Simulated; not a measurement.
# Molecular dynamics of SnPH7 (part 1 of 3)

System: SnPH7.
Method: RKS PBE/def2-SVP.

It belongs to a series of runs on one base structure; here: dynamics from the highest image of the converged band.

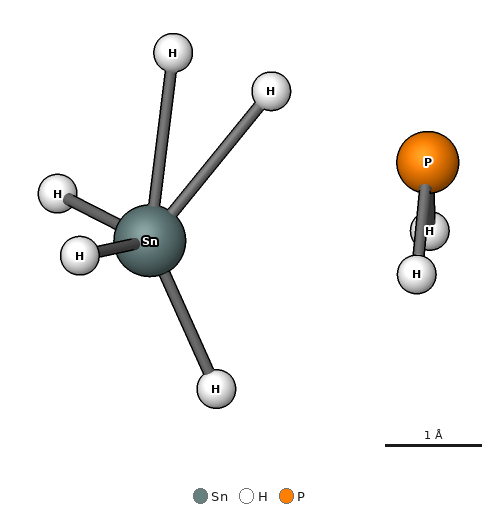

The starting structure (ball-and-stick view, seen at a tilt). Sticks mark near contacts.

**The input**
```yaml
crystal:
  periodic: [false, false, false]
  atoms:
    - { symbol: Sn, position_ang: [-0.235706, -0.08601, -0.035053] }
    - { symbol: H, position_ang: [-0.097223, 1.030828, 1.638381] }
    - { symbol: H, position_ang: [1.310658, -0.735197, 0.402731] }
    - { symbol: H, position_ang: [-0.317701, 1.376754, -0.944878] }
    - { symbol: H, position_ang: [-1.047685, -1.354389, -0.943515] }
    - { symbol: P, position_ang: [-2.668624, -0.304913, 1.770331] }
    - { symbol: H, position_ang: [-3.232966, -0.085769, 0.464195] }
    - { symbol: H, position_ang: [-2.333257, -1.686139, 1.544698] }
    - { symbol: H, position_ang: [-1.077996, 0.532736, 1.723311] }
basis:
  gaussian: { orbitals: def2-SVP }
hamiltonian:
  xc: pbe
md:
  timestep: 0.5
  n_steps: 200
  ensemble: nve
  temperature: 300.0
  initial_velocities: maxwell_boltzmann
  seed: 5104
```

Run on 2 threads of Arm Neoverse V1, 24 GiB of memory available, shared host.

Launch command:
```bash
dft run input.yaml --threads 2 --pin off --max-ram 3072MiB --backend cpu --events-out ev --progress --plain --runs-dir out
```

**Output**
```
Engine: dft, aarch64-unknown-linux-gnu
Functional definition: PBE
  parameter kappa = 0.804
  parameter beta = 0.06672455060314922
  exchange = pbe_x(kappa = kappa, mu = beta*pi^2/3)
  correlation = pbe_c(beta = beta)
904 factors; their error is unknown
mean field evaluation 1: about -15221.1221 eV, gradient 1.8e1 eV
mean field evaluation 2: about -15220.8995 eV, gradient 2.0e1 eV
mean field evaluation 4: about -15222.2717 eV, gradient 1.9e0 eV
mean field evaluation 8: about -15222.2772 eV, gradient 1.8e-2 eV
mean field -15222.27721311 eV, -559.4083695518 hartree, gradient 4.2e-5 eV, S^2 0.000000; 0 other end points of the search recorded, 0 dependent functions left out
the calculation of the forces begins
reference -15222.27725240 eV, -559.4083709956 hartree; 22, 22 occupied and 57, 57 virtual orbitals, 904 factors
md step     0: t =     0.00 fs  T =   300.0 K  F+E_penalty+E_count = -15222.27721311 eV  E_kin = 0.271446 eV  conserved = -15222.00576711 eV  (23 SCF iters)
these checks for a lower state are left out or cut short: starts, cluster_reference, orbital_swaps, neighbouring_geometries, increment
904 factors; their error is unknown
mean field evaluation 16: about -15222.2868 eV, gradient 9.4e-3 eV
mean field -15222.27697713 eV, -559.4083608796 hartree, gradient 2.0e-5 eV, S^2 0.000000; 0 other end points of the search recorded, 0 dependent functions left out
the calculation of the forces begins
reference -15222.27701637 eV, -559.4083623216 hartree; 22, 22 occupied and 57, 57 virtual orbitals, 904 factors
md step     1: t =     0.50 fs  T =   299.8 K  F+E_penalty+E_count = -15222.27697713 eV  E_kin = 0.271238 eV  conserved = -15222.00573892 eV  (26 SCF iters)
[... from here on the SCF iterations and repeated set-up lines of each step are left out, up to the last step ...]
md step     2: t =     1.00 fs  T =   298.7 K  F+E_penalty+E_count = -15222.27597886 eV  E_kin = 0.270311 eV  conserved = -15222.00566792 eV  (26 SCF iters)
md step     3: t =     1.50 fs  T =   298.2 K  F+E_penalty+E_count = -15222.27536696 eV  E_kin = 0.269805 eV  conserved = -15222.00556232 eV  (26 SCF iters)
md step     4: t =     2.00 fs  T =   300.0 K  F+E_penalty+E_count = -15222.27686938 eV  E_kin = 0.271435 eV  conserved = -15222.00543458 eV  (26 SCF iters)
md step     5: t =     2.50 fs  T =   306.5 K  F+E_penalty+E_count = -15222.28260658 eV  E_kin = 0.277305 eV  conserved = -15222.00530141 eV  (26 SCF iters)
md step     6: t =     3.00 fs  T =   320.1 K  F+E_penalty+E_count = -15222.29484556 eV  E_kin = 0.289662 eV  conserved = -15222.00518366 eV  (26 SCF iters)
md step     7: t =     3.50 fs  T =   343.3 K  F+E_penalty+E_count = -15222.31569290 eV  E_kin = 0.310586 eV  conserved = -15222.00510719 eV  (26 SCF iters)
md step     8: t =     4.00 fs  T =   377.5 K  F+E_penalty+E_count = -15222.34671576 eV  E_kin = 0.341610 eV  conserved = -15222.00510534 eV  (26 SCF iters)
md step     9: t =     4.50 fs  T =   423.6 K  F+E_penalty+E_count = -15222.38846859 eV  E_kin = 0.383250 eV  conserved = -15222.00521823 eV  (26 SCF iters)
md step    10: t =     5.00 fs  T =   480.1 K  F+E_penalty+E_count = -15222.43992578 eV  E_kin = 0.434435 eV  conserved = -15222.00549064 eV  (26 SCF iters)
md step    11: t =     5.50 fs  T =   543.7 K  F+E_penalty+E_count = -15222.49786807 eV  E_kin = 0.491908 eV  conserved = -15222.00596045 eV  (26 SCF iters)
md step    12: t =     6.00 fs  T =   607.6 K  F+E_penalty+E_count = -15222.55639723 eV  E_kin = 0.549763 eV  conserved = -15222.00663402 eV  (26 SCF iters)
md step    13: t =     6.50 fs  T =   662.6 K  F+E_penalty+E_count = -15222.60696108 eV  E_kin = 0.599517 eV  conserved = -15222.00744397 eV  (26 SCF iters)
md step    14: t =     7.00 fs  T =   697.7 K  F+E_penalty+E_count = -15222.63951265 eV  E_kin = 0.631313 eV  conserved = -15222.00819957 eV  (26 SCF iters)
md step    15: t =     7.50 fs  T =   703.9 K  F+E_penalty+E_count = -15222.64546311 eV  E_kin = 0.636887 eV  conserved = -15222.00857585 eV  (26 SCF iters)
md step    16: t =     8.00 fs  T =   678.9 K  F+E_penalty+E_count = -15222.62247873 eV  E_kin = 0.614271 eV  conserved = -15222.00820772 eV  (26 SCF iters)
md step    17: t =     8.50 fs  T =   632.8 K  F+E_penalty+E_count = -15222.57951962 eV  E_kin = 0.572562 eV  conserved = -15222.00695792 eV  (25 SCF iters)
md step    18: t =     9.00 fs  T =   589.0 K  F+E_penalty+E_count = -15222.53816776 eV  E_kin = 0.532935 eV  conserved = -15222.00523299 eV  (25 SCF iters)
md step    19: t =     9.50 fs  T =   576.9 K  F+E_penalty+E_count = -15222.52598979 eV  E_kin = 0.522022 eV  conserved = -15222.00396757 eV  (24 SCF iters)
md step    20: t =    10.00 fs  T =   617.4 K  F+E_penalty+E_count = -15222.56265379 eV  E_kin = 0.558627 eV  conserved = -15222.00402702 eV  (24 SCF iters)
md step    21: t =    10.50 fs  T =   709.6 K  F+E_penalty+E_count = -15222.64749309 eV  E_kin = 0.642028 eV  conserved = -15222.00546524 eV  (24 SCF iters)
md step    22: t =    11.00 fs  T =   830.3 K  F+E_penalty+E_count = -15222.75877725 eV  E_kin = 0.751304 eV  conserved = -15222.00747316 eV  (23 SCF iters)
md step    23: t =    11.50 fs  T =   946.4 K  F+E_penalty+E_count = -15222.86542491 eV  E_kin = 0.856357 eV  conserved = -15222.00906817 eV  (24 SCF iters)
md step    24: t =    12.00 fs  T =  1029.9 K  F+E_penalty+E_count = -15222.94162583 eV  E_kin = 0.931892 eV  conserved = -15222.00973413 eV  (24 SCF iters)
md step    25: t =    12.50 fs  T =  1067.2 K  F+E_penalty+E_count = -15222.97512653 eV  E_kin = 0.965623 eV  conserved = -15222.00950312 eV  (23 SCF iters)
md step    26: t =    13.00 fs  T =  1059.7 K  F+E_penalty+E_count = -15222.96747622 eV  E_kin = 0.958793 eV  conserved = -15222.00868292 eV  (24 SCF iters)
md step    27: t =    13.50 fs  T =  1019.2 K  F+E_penalty+E_count = -15222.92979939 eV  E_kin = 0.922194 eV  conserved = -15222.00760563 eV  (24 SCF iters)
md step    28: t =    14.00 fs  T =   962.9 K  F+E_penalty+E_count = -15222.87777223 eV  E_kin = 0.871236 eV  conserved = -15222.00653641 eV  (25 SCF iters)
md step    29: t =    14.50 fs  T =   908.2 K  F+E_penalty+E_count = -15222.82741483 eV  E_kin = 0.821751 eV  conserved = -15222.00566396 eV  (26 SCF iters)
md step    30: t =    15.00 fs  T =   869.7 K  F+E_penalty+E_count = -15222.79200788 eV  E_kin = 0.786902 eV  conserved = -15222.00510596 eV  (26 SCF iters)
md step    31: t =    15.50 fs  T =   856.8 K  F+E_penalty+E_count = -15222.78014771 eV  E_kin = 0.775246 eV  conserved = -15222.00490143 eV  (26 SCF iters)
md step    32: t =    16.00 fs  T =   873.1 K  F+E_penalty+E_count = -15222.79504214 eV  E_kin = 0.790034 eV  conserved = -15222.00500787 eV  (26 SCF iters)
md step    33: t =    16.50 fs  T =   917.0 K  F+E_penalty+E_count = -15222.83507121 eV  E_kin = 0.829750 eV  conserved = -15222.00532147 eV  (26 SCF iters)
md step    34: t =    17.00 fs  T =   983.2 K  F+E_penalty+E_count = -15222.89529919 eV  E_kin = 0.889580 eV  conserved = -15222.00571912 eV  (25 SCF iters)
md step    35: t =    17.50 fs  T =  1064.5 K  F+E_penalty+E_count = -15222.96931093 eV  E_kin = 0.963208 eV  conserved = -15222.00610342 eV  (25 SCF iters)
md step    36: t =    18.00 fs  T =  1154.1 K  F+E_penalty+E_count = -15223.05071791 eV  E_kin = 1.044292 eV  conserved = -15222.00642619 eV  (25 SCF iters)
md step    37: t =    18.50 fs  T =  1245.8 K  F+E_penalty+E_count = -15223.13395416 eV  E_kin = 1.127264 eV  conserved = -15222.00669014 eV  (25 SCF iters)
md step    38: t =    19.00 fs  T =  1334.4 K  F+E_penalty+E_count = -15223.21432303 eV  E_kin = 1.207390 eV  conserved = -15222.00693305 eV  (24 SCF iters)
md step    39: t =    19.50 fs  T =  1415.0 K  F+E_penalty+E_count = -15223.28751487 eV  E_kin = 1.280309 eV  conserved = -15222.00720543 eV  (25 SCF iters)
md step    40: t =    20.00 fs  T =  1482.5 K  F+E_penalty+E_count = -15223.34893365 eV  E_kin = 1.341388 eV  conserved = -15222.00754596 eV  (24 SCF iters)
md step    41: t =    20.50 fs  T =  1531.0 K  F+E_penalty+E_count = -15223.39321490 eV  E_kin = 1.385261 eV  conserved = -15222.00795386 eV  (24 SCF iters)
md step    42: t =    21.00 fs  T =  1553.9 K  F+E_penalty+E_count = -15223.41434948 eV  E_kin = 1.405991 eV  conserved = -15222.00835814 eV  (24 SCF iters)
md step    43: t =    21.50 fs  T =  1545.3 K  F+E_penalty+E_count = -15223.40684233 eV  E_kin = 1.398243 eV  conserved = -15222.00859889 eV  (24 SCF iters)
md step    44: t =    22.00 fs  T =  1502.7 K  F+E_penalty+E_count = -15223.36815760 eV  E_kin = 1.359715 eV  conserved = -15222.00844269 eV  (24 SCF iters)
md step    45: t =    22.50 fs  T =  1430.6 K  F+E_penalty+E_count = -15223.30210313 eV  E_kin = 1.294423 eV  conserved = -15222.00768006 eV  (25 SCF iters)
md step    46: t =    23.00 fs  T =  1343.1 K  F+E_penalty+E_count = -15223.22161719 eV  E_kin = 1.215299 eV  conserved = -15222.00631834 eV  (24 SCF iters)
md step    47: t =    23.50 fs  T =  1263.7 K  F+E_penalty+E_count = -15223.14819184 eV  E_kin = 1.143438 eV  conserved = -15222.00475396 eV  (24 SCF iters)
md step    48: t =    24.00 fs  T =  1217.9 K  F+E_penalty+E_count = -15223.10570098 eV  E_kin = 1.102015 eV  conserved = -15222.00368554 eV  (24 SCF iters)
md step    49: t =    24.50 fs  T =  1222.9 K  F+E_penalty+E_count = -15223.11017258 eV  E_kin = 1.106495 eV  conserved = -15222.00367797 eV  (24 SCF iters)
md step    50: t =    25.00 fs  T =  1278.7 K  F+E_penalty+E_count = -15223.16171375 eV  E_kin = 1.156998 eV  conserved = -15222.00471621 eV  (24 SCF iters)
md step    51: t =    25.50 fs  T =  1368.8 K  F+E_penalty+E_count = -15223.24471596 eV  E_kin = 1.238493 eV  conserved = -15222.00622319 eV  (23 SCF iters)
md step    52: t =    26.00 fs  T =  1468.3 K  F+E_penalty+E_count = -15223.33609991 eV  E_kin = 1.328580 eV  conserved = -15222.00752014 eV  (24 SCF iters)
md step    53: t =    26.50 fs  T =  1555.0 K  F+E_penalty+E_count = -15223.41527597 eV  E_kin = 1.407034 eV  conserved = -15222.00824183 eV  (24 SCF iters)
md step    54: t =    27.00 fs  T =  1615.2 K  F+E_penalty+E_count = -15223.46987344 eV  E_kin = 1.461474 eV  conserved = -15222.00839960 eV  (23 SCF iters)
md step    55: t =    27.50 fs  T =  1644.4 K  F+E_penalty+E_count = -15223.49605377 eV  E_kin = 1.487855 eV  conserved = -15222.00819901 eV  (25 SCF iters)
md step    56: t =    28.00 fs  T =  1644.4 K  F+E_penalty+E_count = -15223.49576940 eV  E_kin = 1.487912 eV  conserved = -15222.00785724 eV  (25 SCF iters)
md step    57: t =    28.50 fs  T =  1620.3 K  F+E_penalty+E_count = -15223.47361588 eV  E_kin = 1.466099 eV  conserved = -15222.00751725 eV  (25 SCF iters)
md step    58: t =    29.00 fs  T =  1577.6 K  F+E_penalty+E_count = -15223.43465777 eV  E_kin = 1.427423 eV  conserved = -15222.00723457 eV  (23 SCF iters)
md step    59: t =    29.50 fs  T =  1521.3 K  F+E_penalty+E_count = -15223.38350981 eV  E_kin = 1.376513 eV  conserved = -15222.00699641 eV  (24 SCF iters)
md step    60: t =    30.00 fs  T =  1456.3 K  F+E_penalty+E_count = -15223.32442463 eV  E_kin = 1.317674 eV  conserved = -15222.00675087 eV  (24 SCF iters)
md step    61: t =    30.50 fs  T =  1387.6 K  F+E_penalty+E_count = -15223.26197824 eV  E_kin = 1.255544 eV  conserved = -15222.00643401 eV  (24 SCF iters)
md step    62: t =    31.00 fs  T =  1321.7 K  F+E_penalty+E_count = -15223.20193026 eV  E_kin = 1.195930 eV  conserved = -15222.00600041 eV  (24 SCF iters)
md step    63: t =    31.50 fs  T =  1266.9 K  F+E_penalty+E_count = -15223.15178636 eV  E_kin = 1.146330 eV  conserved = -15222.00545649 eV  (24 SCF iters)
md step    64: t =    32.00 fs  T =  1233.0 K  F+E_penalty+E_count = -15223.12056365 eV  E_kin = 1.115678 eV  conserved = -15222.00488589 eV  (24 SCF iters)
md step    65: t =    32.50 fs  T =  1230.1 K  F+E_penalty+E_count = -15223.11742093 eV  E_kin = 1.112977 eV  conserved = -15222.00444415 eV  (24 SCF iters)
md step    66: t =    33.00 fs  T =  1265.4 K  F+E_penalty+E_count = -15223.14928005 eV  E_kin = 1.144974 eV  conserved = -15222.00430564 eV  (25 SCF iters)
md step    67: t =    33.50 fs  T =  1341.3 K  F+E_penalty+E_count = -15223.21821860 eV  E_kin = 1.213633 eV  conserved = -15222.00458587 eV  (24 SCF iters)
md step    68: t =    34.00 fs  T =  1452.8 K  F+E_penalty+E_count = -15223.31978159 eV  E_kin = 1.314500 eV  conserved = -15222.00528166 eV  (24 SCF iters)
md step    69: t =    34.50 fs  T =  1587.9 K  F+E_penalty+E_count = -15223.44307144 eV  E_kin = 1.436800 eV  conserved = -15222.00627177 eV  (24 SCF iters)
md step    70: t =    35.00 fs  T =  1729.9 K  F+E_penalty+E_count = -15223.57261766 eV  E_kin = 1.565246 eV  conserved = -15222.00737150 eV  (23 SCF iters)
md step    71: t =    35.50 fs  T =  1859.9 K  F+E_penalty+E_count = -15223.69125987 eV  E_kin = 1.682870 eV  conserved = -15222.00839007 eV  (25 SCF iters)
md step    72: t =    36.00 fs  T =  1960.7 K  F+E_penalty+E_count = -15223.78319312 eV  E_kin = 1.774041 eV  conserved = -15222.00915194 eV  (23 SCF iters)
md step    73: t =    36.50 fs  T =  2019.6 K  F+E_penalty+E_count = -15223.83682538 eV  E_kin = 1.827343 eV  conserved = -15222.00948236 eV  (23 SCF iters)
md step    74: t =    37.00 fs  T =  2031.7 K  F+E_penalty+E_count = -15223.84754544 eV  E_kin = 1.838336 eV  conserved = -15222.00920958 eV  (23 SCF iters)
md step    75: t =    37.50 fs  T =  2002.6 K  F+E_penalty+E_count = -15223.82023350 eV  E_kin = 1.811992 eV  conserved = -15222.00824188 eV  (23 SCF iters)
md step    76: t =    38.00 fs  T =  1949.1 K  F+E_penalty+E_count = -15223.77031256 eV  E_kin = 1.763589 eV  conserved = -15222.00672378 eV  (23 SCF iters)
md step    77: t =    38.50 fs  T =  1896.6 K  F+E_penalty+E_count = -15223.72117674 eV  E_kin = 1.716038 eV  conserved = -15222.00513876 eV  (23 SCF iters)
md step    78: t =    39.00 fs  T =  1870.7 K  F+E_penalty+E_count = -15223.69678437 eV  E_kin = 1.692628 eV  conserved = -15222.00415626 eV  (23 SCF iters)
md step    79: t =    39.50 fs  T =  1887.3 K  F+E_penalty+E_count = -15223.71184282 eV  E_kin = 1.707627 eV  conserved = -15222.00421540 eV  (24 SCF iters)
md step    80: t =    40.00 fs  T =  1945.5 K  F+E_penalty+E_count = -15223.76548789 eV  E_kin = 1.760296 eV  conserved = -15222.00519179 eV  (23 SCF iters)
md step    81: t =    40.50 fs  T =  2029.7 K  F+E_penalty+E_count = -15223.84303225 eV  E_kin = 1.836527 eV  conserved = -15222.00650530 eV  (23 SCF iters)
md step    82: t =    41.00 fs  T =  2118.4 K  F+E_penalty+E_count = -15223.92429486 eV  E_kin = 1.916741 eV  conserved = -15222.00755428 eV  (23 SCF iters)
md step    83: t =    41.50 fs  T =  2193.2 K  F+E_penalty+E_count = -15223.99248628 eV  E_kin = 1.984440 eV  conserved = -15222.00804622 eV  (23 SCF iters)
md step    84: t =    42.00 fs  T =  2244.5 K  F+E_penalty+E_count = -15224.03885728 eV  E_kin = 2.030841 eV  conserved = -15222.00801582 eV  (24 SCF iters)
md step    85: t =    42.50 fs  T =  2271.1 K  F+E_penalty+E_count = -15224.06257816 eV  E_kin = 2.054918 eV  conserved = -15222.00765971 eV  (24 SCF iters)
md step    86: t =    43.00 fs  T =  2277.7 K  F+E_penalty+E_count = -15224.06804908 eV  E_kin = 2.060866 eV  conserved = -15222.00718339 eV  (24 SCF iters)
md step    87: t =    43.50 fs  T =  2271.3 K  F+E_penalty+E_count = -15224.06187598 eV  E_kin = 2.055144 eV  conserved = -15222.00673169 eV  (24 SCF iters)
md step    88: t =    44.00 fs  T =  2259.3 K  F+E_penalty+E_count = -15224.05062804 eV  E_kin = 2.044246 eV  conserved = -15222.00638163 eV  (25 SCF iters)
md step    89: t =    44.50 fs  T =  2247.3 K  F+E_penalty+E_count = -15224.03957612 eV  E_kin = 2.033415 eV  conserved = -15222.00616090 eV  (25 SCF iters)
```
